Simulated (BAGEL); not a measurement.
# singlet CH5B2O+: levels of theory compared

Wanted: a comparison of 6 runs (HF/STO-3G, HF/3-21G, B3LYP/6-31G*, B3LYP/def2-SVP, PBE0/def2-SVP, RI-MP2/def2-SVP) of singlet CH5B2O+. 

The results are computed with BAGEL 1.2.2.

2 further runs of the same task are left out: 2 set aside as unsound or not needed.

### 1 Starting point

The species is CH5B2O+ (9 atoms), meant as a singlet with charge +1. SMILES of the parent species: `[BH]OBC`. The coordinates come from a GFN2-xTB relaxation. This is one conformer, not always the lowest. That shape belongs to the parent species and isn't relaxed for this state.

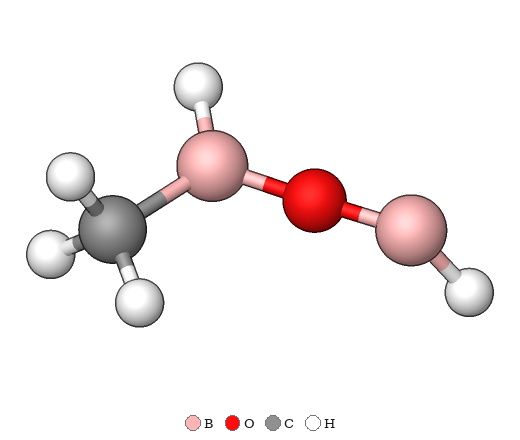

The structure, seen from a chosen angle (boron pink, oxygen red, carbon grey, hydrogen white).

### 2 A single-point energy at HF/STO-3G (density fitting with qzvpp-jkfit) (run 1)

input.json

```json
{ "bagel": [

{
  "title": "molecule",
  "basis": "sto-3g",
  "df_basis": "qzvpp-jkfit",
  "angstrom": true,
  "geometry": [
    { "atom": "B", "xyz": [       0.361570,       1.310740,      -1.896460 ] },
    { "atom": "O", "xyz": [       0.385700,       0.838350,      -0.730760 ] },
    { "atom": "B", "xyz": [       0.471340,       0.259520,       0.457080 ] },
    { "atom": "C", "xyz": [      -0.368490,      -1.066960,       0.756510 ] },
    { "atom": "H", "xyz": [      -0.322560,       2.128050,      -2.369380 ] },
    { "atom": "H", "xyz": [       1.192130,       0.737860,       1.259620 ] },
    { "atom": "H", "xyz": [       0.288820,      -1.914520,       0.946810 ] },
    { "atom": "H", "xyz": [      -1.022780,      -1.338110,      -0.069440 ] },
    { "atom": "H", "xyz": [      -0.985730,      -0.954940,       1.646020 ] }
  ]
},

{ "title": "hf", "charge": 1 },

{ "title": "print", "file": "orbitals.molden", "orbitals": true }

]}
```

Run with:

```bash
$ BAGEL_NUM_THREADS=1 BAGEL input.json > input.out
```

Output:

```text
* using 1 threads per process

  ===============================================================
  ===============================================================

  *** Geometry ***

  { "atom" : "B", "xyz" : [      0.683268,      2.476940,     -3.583790 ] },
  { "atom" : "O", "xyz" : [      0.728867,      1.584252,     -1.380936 ] },
  { "atom" : "B", "xyz" : [      0.890704,      0.490422,      0.863756 ] },
  { "atom" : "C", "xyz" : [     -0.696345,     -2.016262,      1.429597 ] },
  { "atom" : "H", "xyz" : [     -0.609550,      4.021432,     -4.477479 ] },
  { "atom" : "H", "xyz" : [      2.252799,      1.394353,      2.380337 ] },
  { "atom" : "H", "xyz" : [      0.545791,     -3.617918,      1.789212 ] },
  { "atom" : "H", "xyz" : [     -1.932774,     -2.528661,     -0.131223 ] },
  { "atom" : "H", "xyz" : [     -1.862760,     -1.804575,      3.110527 ] },

  Number of auxiliary basis functions:      392

  Since a DF basis is specified, we compute 2- and 3-index integrals:
    o Being stored without compression. Storage requirement is 0.002 GB

  Number of basis functions:       25
  Number of electrons      :       29

    * METHOD: MOLECULE                             0.09

  *** RHF ***

  === Nuclear Repulsion ===
    94.5903238622

      * DIIS with orbital gradients will be used.

  === RHF iteration (sto-3g) ===
      0       -162.67157683          0.01666085           0.01
      1       -162.73548903          0.00622665           0.01
      2       -162.74147673          0.00252098           0.01
      3       -162.74259340          0.00031447           0.01
      4       -162.74262499          0.00009697           0.01
      5       -162.74262850          0.00003882           0.01
      6       -162.74262916          0.00001426           0.01
      7       -162.74262925          0.00000366           0.01
      8       -162.74262925          0.00000125           0.00
      9       -162.74262925          0.00000044           0.01
     10       -162.74262925          0.00000010           0.01
     11       -162.74262925          0.00000003           0.01
     12       -162.74262925          0.00000001           0.01
     13       -162.74262925          0.00000001           0.00
    * SCF iteration converged.

    * Permanent dipole moment:
           (   -0.485672,    -1.198821,     1.993022) a.u.

    * METHOD: HF                                   0.12

    * METHOD: PRINT                                0.00

  ===============================================================
```

Wall time 0.36 s (1 thread of Arm Neoverse V2, shared host).

### 3 The energy at HF/3-21G (density fitting with qzvpp-jkfit) (run 2)

hf.json

```json
{ "bagel": [

{
  "title": "molecule",
  "basis": "3-21g",
  "df_basis": "qzvpp-jkfit",
  "angstrom": true,
  "geometry": [
    { "atom": "B", "xyz": [       0.361570,       1.310740,      -1.896460 ] },
    { "atom": "O", "xyz": [       0.385700,       0.838350,      -0.730760 ] },
    { "atom": "B", "xyz": [       0.471340,       0.259520,       0.457080 ] },
    { "atom": "C", "xyz": [      -0.368490,      -1.066960,       0.756510 ] },
    { "atom": "H", "xyz": [      -0.322560,       2.128050,      -2.369380 ] },
    { "atom": "H", "xyz": [       1.192130,       0.737860,       1.259620 ] },
    { "atom": "H", "xyz": [       0.288820,      -1.914520,       0.946810 ] },
    { "atom": "H", "xyz": [      -1.022780,      -1.338110,      -0.069440 ] },
    { "atom": "H", "xyz": [      -0.985730,      -0.954940,       1.646020 ] }
  ]
},

{
  "title": "hf",
  "charge": 1
},

{
  "title": "print",
  "file": "orbitals.molden",
  "orbitals": true
}

]}
```

Run with:

```bash
$ BAGEL_NUM_THREADS=1 BAGEL hf.json > hf.out
```

Output:

```text
* using 1 threads per process

  ===============================================================
  ===============================================================

  *** Geometry ***

  { "atom" : "B", "xyz" : [      0.683268,      2.476940,     -3.583790 ] },
  { "atom" : "O", "xyz" : [      0.728867,      1.584252,     -1.380936 ] },
  { "atom" : "B", "xyz" : [      0.890704,      0.490422,      0.863756 ] },
  { "atom" : "C", "xyz" : [     -0.696345,     -2.016262,      1.429597 ] },
  { "atom" : "H", "xyz" : [     -0.609550,      4.021432,     -4.477479 ] },
  { "atom" : "H", "xyz" : [      2.252799,      1.394353,      2.380337 ] },
  { "atom" : "H", "xyz" : [      0.545791,     -3.617918,      1.789212 ] },
  { "atom" : "H", "xyz" : [     -1.932774,     -2.528661,     -0.131223 ] },
  { "atom" : "H", "xyz" : [     -1.862760,     -1.804575,      3.110527 ] },

  Number of auxiliary basis functions:      392

  Since a DF basis is specified, we compute 2- and 3-index integrals:
    o Being stored without compression. Storage requirement is 0.007 GB

  Number of basis functions:       46
  Number of electrons      :       29

    * METHOD: MOLECULE                             0.09

  *** RHF ***

  === Nuclear Repulsion ===
    94.5903238622

      * DIIS with orbital gradients will be used.

  === RHF iteration (3-21g) ===
      0       -163.73002911          0.02669668           0.01
      1       -163.83167637          0.01585565           0.01
      2       -163.86013592          0.00279002           0.01
      3       -163.86165605          0.00073831           0.01
      4       -163.86176221          0.00015024           0.01
      5       -163.86177018          0.00003367           0.01
      6       -163.86177070          0.00000934           0.01
      7       -163.86177075          0.00000256           0.01
      8       -163.86177075          0.00000105           0.01
      9       -163.86177075          0.00000050           0.01
     10       -163.86177075          0.00000011           0.01
     11       -163.86177075          0.00000003           0.01
     12       -163.86177075          0.00000001           0.01
     13       -163.86177075          0.00000000           0.01
    * SCF iteration converged.

    * Permanent dipole moment:
           (   -0.429108,    -1.273437,     2.191827) a.u.

    * METHOD: HF                                   0.25

    * METHOD: PRINT                                0.00

  ===============================================================
```

Run time: 0.5 s. Hardware: 1 thread of Arm Neoverse V2, shared host.

Runs 3 to 5 aren't shown in full; the table further down has their settings and results.

### 4 A single-point energy at RI-MP2/def2-SVP (density fitting with qzvpp-jkfit) (run 6)

mp2.json

```json
{ "bagel": [

{
  "title": "molecule",
  "basis": "svp",
  "df_basis": "qzvpp-jkfit",
  "angstrom": true,
  "geometry": [
    { "atom": "B", "xyz": [    0.361570,    1.310740,   -1.896460 ] },
    { "atom": "O", "xyz": [    0.385700,    0.838350,   -0.730760 ] },
    { "atom": "B", "xyz": [    0.471340,    0.259520,    0.457080 ] },
    { "atom": "C", "xyz": [   -0.368490,   -1.066960,    0.756510 ] },
    { "atom": "H", "xyz": [   -0.322560,    2.128050,   -2.369380 ] },
    { "atom": "H", "xyz": [    1.192130,    0.737860,    1.259620 ] },
    { "atom": "H", "xyz": [    0.288820,   -1.914520,    0.946810 ] },
    { "atom": "H", "xyz": [   -1.022780,   -1.338110,   -0.069440 ] },
    { "atom": "H", "xyz": [   -0.985730,   -0.954940,    1.646020 ] }
  ]
},
{
  "title": "hf",
  "charge": 1
},
{
  "title": "mp2",
  "charge": 1,
  "ncore": 4
}

]}
```

Run with:

```bash
$ BAGEL_NUM_THREADS=1 BAGEL mp2.json > mp2.out
```

Output:

```text
* using 1 threads per process

  ===============================================================
  ===============================================================

  *** Geometry ***

  { "atom" : "B", "xyz" : [      0.683268,      2.476940,     -3.583790 ] },
  { "atom" : "O", "xyz" : [      0.728867,      1.584252,     -1.380936 ] },
  { "atom" : "B", "xyz" : [      0.890704,      0.490422,      0.863756 ] },
  { "atom" : "C", "xyz" : [     -0.696345,     -2.016262,      1.429597 ] },
  { "atom" : "H", "xyz" : [     -0.609550,      4.021432,     -4.477479 ] },
  { "atom" : "H", "xyz" : [      2.252799,      1.394353,      2.380337 ] },
  { "atom" : "H", "xyz" : [      0.545791,     -3.617918,      1.789212 ] },
  { "atom" : "H", "xyz" : [     -1.932774,     -2.528661,     -0.131223 ] },
  { "atom" : "H", "xyz" : [     -1.862760,     -1.804575,      3.110527 ] },

  Number of auxiliary basis functions:      392

  Since a DF basis is specified, we compute 2- and 3-index integrals:
    o Being stored without compression. Storage requirement is 0.021 GB

  Number of basis functions:       81
  Number of electrons      :       29

    * METHOD: MOLECULE                             0.13

  *** RHF ***

  === Nuclear Repulsion ===
    94.5903238622

      * DIIS with orbital gradients will be used.

  === RHF iteration (svp) ===
      0       -164.43493429          0.02016144           0.02
      1       -164.58015650          0.01351082           0.03
      2       -164.64260749          0.00216133           0.03
      3       -164.64501115          0.00071836           0.03
      4       -164.64526227          0.00012372           0.03
      5       -164.64527528          0.00002872           0.03
      6       -164.64527620          0.00000966           0.03
      7       -164.64527630          0.00000355           0.03
      8       -164.64527631          0.00000146           0.03
      9       -164.64527632          0.00000054           0.03
     10       -164.64527632          0.00000016           0.03
     11       -164.64527632          0.00000005           0.03
     12       -164.64527632          0.00000001           0.03
     13       -164.64527632          0.00000001           0.03
    * SCF iteration converged.

    * Permanent dipole moment:
           (   -0.419192,    -1.274948,     2.184749) a.u.

    * METHOD: HF                                   0.45

  *** RHF ***

  === Nuclear Repulsion ===
    94.5903238622

      * DIIS with orbital gradients will be used.

  === RHF iteration (svp) ===
      0       -164.64527632          0.00000000           0.02
    * SCF iteration converged.

    * Permanent dipole moment:
           (   -0.419192,    -1.274948,     2.184749) a.u.

  === DF-MP2 calculation ===

    * freezing 4 orbitals
    * 3-index integral transformation done
    * assembly done

      MP2 correlation energy:   -0.4652675050      0.02

      MP2 total energy:       -165.1105438221

    * METHOD: MP2                                  0.08

  ===============================================================
```

Run time: 0.83 s. Hardware: 1 thread of Arm Neoverse V2, shared host; peak memory 0.093 GiB.

### 5 The series

| run | level | frozen core orbitals | energy (Eh) | HOMO energy (eV) | LUMO energy (eV) | HOMO–LUMO gap (eV) | wall time |
| --- | --- | --- | --- | --- | --- | --- | --- |
| 1 | HF/STO-3G (density fitting with qzvpp-jkfit) | – | -162.742629 | -16.65 | -3.95 | 12.69 | 0.36 s |
| 2 | HF/3-21G (density fitting with qzvpp-jkfit) | – | -163.861771 | -17.32 | -6.10 | 11.23 | 0.5 s |
| 3 | B3LYP/6-31G* (density fitting with qzvpp-jkfit, spherical functions) | – | -165.770919 | -13.88 | -10.01 | 3.87 | 6 s |
| 4 | B3LYP/def2-SVP (density fitting with qzvpp-jkfit) | – | -165.648329 | -13.98 | -10.10 | 3.88 | 7.8 s |
| 5 | PBE0/def2-SVP (density fitting with qzvpp-jkfit) | – | -165.428725 | -14.19 | -9.82 | 4.37 | 6.3 s |
| 6 | RI-MP2/def2-SVP (density fitting with qzvpp-jkfit) | 4 | -165.110544 | – | – | – | 0.83 s |

### 6 What came out

| quantity | value |
| --- | --- |
| run 6: total energy | -165.11054 Eh |
| run 6: correlation energy (4 core orbitals frozen) | -465.3 mEh |

In words: Over runs 1, 2, 3, 4, 5 the HOMO–LUMO gap runs from 3.87 eV (B3LYP/6-31G*) to 12.69 eV (HF/STO-3G). The two ends differ in method and basis. Totals of different functionals can't be ranked against each other. In run 1 the basis is minimal, so the values are rough. All runs together took 22 s, the longest 7.8 s.
